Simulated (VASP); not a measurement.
# BP: single-point calculation

- system: BP (2 atoms in the cell)
- method: DFT, plane waves, PAW, settings varied from a r2SCAN run (VASP 6.6.1)

The structure was built on a prototype by a generator. The geometry comes from this level: r2SCAN (a point of a series of strains).

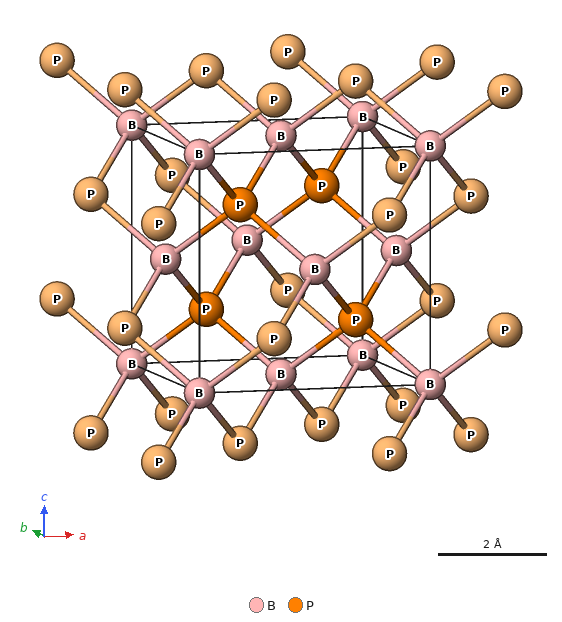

*The input geometry (ball-and-stick view of the cell 4 times as large as that of the calculation, set on its symmetry axes, seen slightly off an axis; neighbours outside the cell are drawn fainter).*

Near neighbours in the crystal (not all of them lie inside the picture): B has 4 P at 1.94 Å; P has 4 B at 1.94 Å.

## Key numbers

```json
{"quantity": "outcome", "value": "converged"}
{"quantity": "space group (tolerance 0.01 Å)", "value": "F-43m (216)"}
{"quantity": "electrons treated", "value": "8"}
{"quantity": "free energy", "value": "−17.3044 eV"}
{"quantity": "Fermi energy", "value": "7.806 eV"}
{"quantity": "band gap", "value": "1.41 eV"}
{"quantity": "pressure", "value": "4.86 GPa"}
{"quantity": "largest force (length of the vector)", "value": "under 0.001 eV/Å"}
{"quantity": "hardware", "value": "1 CPU thread, shared host"}
{"quantity": "wall time", "value": "63 s"}
{"quantity": "peak memory", "value": "0.16 GiB"}
```

Settings chosen away from the usual ones: ENCUT = 600.

## INCAR
```
SIGMA = 0.010000
EDIFF = 1.00e-07
ALGO = Normal
METAGGA = R2SCAN
PREC = Accurate
IBRION = -1
ISIF = 2
ISMEAR = 0
NBANDS = 11
NELM = 120
NSW = 0
LASPH = .TRUE.
LCHARG = .FALSE.
LWAVE = .FALSE.
LREAL = .FALSE.
ENCUT = 600
```

## KPOINTS
```
KPOINTS created by Atomic Simulation Environment
0
Gamma
10 10 10
0 0 0
```

## POSCAR
```
B  P
 1.0000000000000000
     0.0000000000000000    2.2456325121999998    2.2456325121999998
     2.2456325121999998    0.0000000000000000    2.2456325121999998
     2.2456325121999998    2.2456325121999998    0.0000000000000000
 B   P
   1   1
Cartesian
  0.0000000000000000  0.0000000000000000  0.0000000000000000
  1.1228162560999999  1.1228162560999999  1.1228162560999999
```

Launched with:
```bash
mpirun -np 1 vasp_std
```

## OSZICAR
```
N       E                     dE             d eps       ncg     rms          rms(c)
DAV:   1     0.555675909039E+01    0.55568E+01   -0.44274E+03  1034   0.753E+02
DAV:   2    -0.185295025942E+02   -0.24086E+02   -0.22765E+02  1373   0.118E+02
DAV:   3    -0.192128913279E+02   -0.68339E+00   -0.68202E+00  1332   0.172E+01
DAV:   4    -0.192153447438E+02   -0.24534E-02   -0.24532E-02  1177   0.121E+00
DAV:   5    -0.192153563162E+02   -0.11572E-04   -0.11572E-04  1285   0.841E-02    0.827E+00
DAV:   6    -0.173621232303E+02    0.18532E+01   -0.10925E+00  1200   0.564E+00    0.495E+00
DAV:   7    -0.173071281774E+02    0.54995E-01   -0.23699E-01  1230   0.265E+00    0.146E+00
DAV:   8    -0.173039914767E+02    0.31367E-02   -0.17439E-02  1247   0.101E+00    0.169E-01
DAV:   9    -0.173042978975E+02   -0.30642E-03   -0.83496E-04  1230   0.210E-01    0.712E-02
DAV:  10    -0.173043685286E+02   -0.70631E-04   -0.85697E-05  1132   0.702E-02    0.226E-02
DAV:  11    -0.173043683179E+02    0.21074E-06   -0.95511E-06  1279   0.199E-02    0.157E-02
DAV:  12    -0.173043691337E+02   -0.81579E-06   -0.55296E-07  1216   0.536E-03    0.184E-03
DAV:  13    -0.173043693330E+02   -0.19939E-06   -0.15116E-07   637   0.207E-03    0.176E-03
DAV:  14    -0.173043693255E+02    0.75805E-08   -0.94919E-09   598   0.672E-04
   1 F= -.17304369E+02 E0= -.17304369E+02  d E =-.106514E-12
```

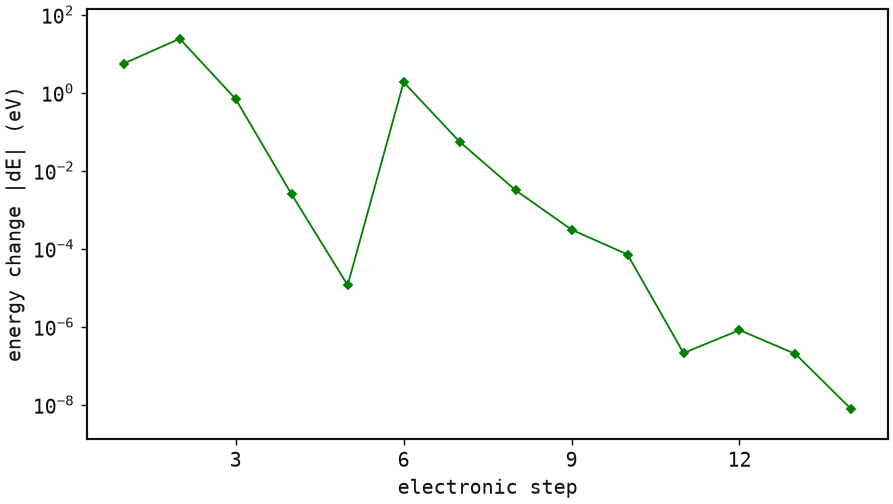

*Convergence of the self-consistent field: energy change |dE| against the electronic step.*

It takes 14 electronic steps. The density is held fixed in the first few steps, and dE rises again when its update begins.

## Parts of OUTCAR
```
k-points           NKPTS =     47   k-points in BZ     NKDIM =     47   number of bands    NBANDS=     11

   NELECT =       8.0000    total number of electrons

   dimension x,y,z NGX =    28 NGY =   28 NGZ =   28
   dimension x,y,z NGXF=    56 NGYF=   56 NGZF=   56

  energy-cutoff  :      600.00
  volume of cell :       22.65
      direct lattice vectors                 reciprocal lattice vectors
     0.000000000  2.245632512  2.245632512    -0.222654418  0.222654418  0.222654418
     2.245632512  0.000000000  2.245632512     0.222654418 -0.222654418  0.222654418
     2.245632512  2.245632512  0.000000000     0.222654418  0.222654418 -0.222654418

 k-points in reciprocal lattice and weights: KPOINTS created by Atomic Simulation Env
   0.00000000  0.00000000  0.00000000       0.001
   0.10000000  0.00000000  0.00000000       0.008
   0.20000000  0.00000000  0.00000000       0.008
   0.30000000  0.00000000  0.00000000       0.008
   0.40000000  0.00000000  0.00000000       0.008
   0.50000000  0.00000000  0.00000000       0.004
   0.10000000  0.10000000  0.00000000       0.006
   0.20000000  0.10000000  0.00000000       0.024
   0.30000000  0.10000000  0.00000000       0.024
   0.40000000  0.10000000  0.00000000       0.024
   0.50000000  0.10000000  0.00000000       0.024
  -0.40000000  0.10000000  0.00000000       0.024
  -0.30000000  0.10000000  0.00000000       0.024
  -0.20000000  0.10000000  0.00000000       0.024
  -0.10000000  0.10000000  0.00000000       0.012
   0.20000000  0.20000000  0.00000000       0.006
   0.30000000  0.20000000  0.00000000       0.024
   0.40000000  0.20000000  0.00000000       0.024
   0.50000000  0.20000000  0.00000000       0.024
  -0.40000000  0.20000000  0.00000000       0.024
  -0.30000000  0.20000000  0.00000000       0.024
  -0.20000000  0.20000000  0.00000000       0.012
   0.30000000  0.30000000  0.00000000       0.006
   0.40000000  0.30000000  0.00000000       0.024
   0.50000000  0.30000000  0.00000000       0.024
  -0.40000000  0.30000000  0.00000000       0.024
  -0.30000000  0.30000000  0.00000000       0.012
   0.40000000  0.40000000  0.00000000       0.006
   0.50000000  0.40000000  0.00000000       0.024
  -0.40000000  0.40000000  0.00000000       0.012
   0.50000000  0.50000000  0.00000000       0.003
   0.30000000  0.20000000  0.10000000       0.024
   0.40000000  0.20000000  0.10000000       0.048
   0.50000000  0.20000000  0.10000000       0.048
  -0.40000000  0.20000000  0.10000000       0.024
   0.40000000  0.30000000  0.10000000       0.024
   0.50000000  0.30000000  0.10000000       0.048
  -0.40000000  0.30000000  0.10000000       0.048
  -0.30000000  0.30000000  0.10000000       0.048
  -0.20000000  0.30000000  0.10000000       0.024
   0.50000000  0.40000000  0.10000000       0.024
  -0.40000000  0.40000000  0.10000000       0.048
  -0.30000000  0.40000000  0.10000000       0.024
  -0.40000000  0.50000000  0.10000000       0.012
  -0.40000000  0.40000000  0.20000000       0.024
  -0.30000000  0.40000000  0.20000000       0.024
  -0.30000000  0.50000000  0.20000000       0.012

 E-fermi :   7.8056

 k-point     1 :       0.0000    0.0000    0.0000
  band No.  band energies     occupation
      1      -8.7861      2.00000
      2       7.7621      2.00000
      3       7.7621      2.00000
      4       7.7621      2.00000
      5      11.4523      0.00000
      6      11.4523      0.00000
      7      11.4523      0.00000
      8      16.2768      0.00000
      9      20.4076      0.00000
     10      20.4978      0.00000
     11      20.4978      0.00000

 k-point     2 :       0.1000    0.0000    0.0000
  band No.  band energies     occupation
      1      -8.5919      2.00000
      2       6.3684      2.00000
      3       7.4422      2.00000
      4       7.4422      2.00000
      5      11.8982      0.00000
      6      11.8982      0.00000
      7      11.9743      0.00000
      8      16.7853      0.00000
      9      19.8045      0.00000
     10      19.8045      0.00000
     11      21.0154      0.00000

 k-point     3 :       0.2000    0.0000    0.0000
  band No.  band energies     occupation
      1      -8.0164      2.00000
      2       3.8571      2.00000
      3       6.8360      2.00000
      4       6.8360      2.00000
      5      12.2812      0.00000
      6      12.6769      0.00000
      7      12.6769      0.00000
      8      17.9379      0.00000
      9      19.1950      0.00000
     10      19.1950      0.00000
     11      21.8835      0.00000

 k-point     4 :       0.3000    0.0000    0.0000
  band No.  band energies     occupation
      1      -7.0900      2.00000
      2       1.3206      2.00000
      3       6.3066      2.00000
      4       6.3066      2.00000
      5      12.2366      0.00000
      6      13.0067      0.00000
      7      13.0067      0.00000
      8      18.7779      0.00000
      9      19.8704      0.00000
     10      19.8704      0.00000
     11      22.1749      0.00000

 k-point     5 :       0.4000    0.0000    0.0000
  band No.  band energies     occupation
      1      -5.9289      2.00000
      2      -0.8626      2.00000
      3       5.9712      2.00000
      4       5.9712      2.00000
      5      12.1387      0.00000
      6      12.9029      0.00000
      7      12.9029      0.00000
      8      18.8680      0.00000
      9      21.7583      0.00000
     10      21.7583      0.00000
     11      23.1883      0.00000

 [... the levels of 41 k-points are left out ...]

 k-point    47 :      -0.3000    0.5000    0.2000
  band No.  band energies     occupation
      1      -3.1765      2.00000
      2      -1.0556      2.00000
      3       1.8075      2.00000
      4       1.9695      2.00000
      5      12.7628      0.00000
      6      13.6561      0.00000
      7      16.7646      0.00000
      8      17.2461      0.00000
      9      21.8168      0.00000
     10      25.3013      0.00000
     11      25.6026      0.00000

  Total        0.6874408      0.6874408      0.6874408      0.0000000      0.0000000     -0.0000000
  in kB       48.6295037     48.6295037     48.6295037      0.0000000      0.0000000     -0.0000000
  external PRESSURE =      48.6295037 kB  Pullay stress =       0.0000000 kB

 POSITION                                       TOTAL-FORCE (eV/Angst)
 -----------------------------------------------------------------------------------
      0.00000      0.00000      0.00000         0.000000      0.000000      0.000000
      1.12282      1.12282      1.12282        -0.000000     -0.000000     -0.000000
 -----------------------------------------------------------------------------------
    total drift:                               -0.000000     -0.000000     -0.000000

  FREE ENERGIE OF THE ION-ELECTRON SYSTEM (eV)
  ---------------------------------------------------
  free  energy   TOTEN  =       -17.3043693255 eV

  energy  without entropy=      -17.3043693255  energy(sigma->0) =      -17.30436933
```

Hardware: one MPI rank of Intel Xeon Platinum 8488C. The machine was shared with other jobs.
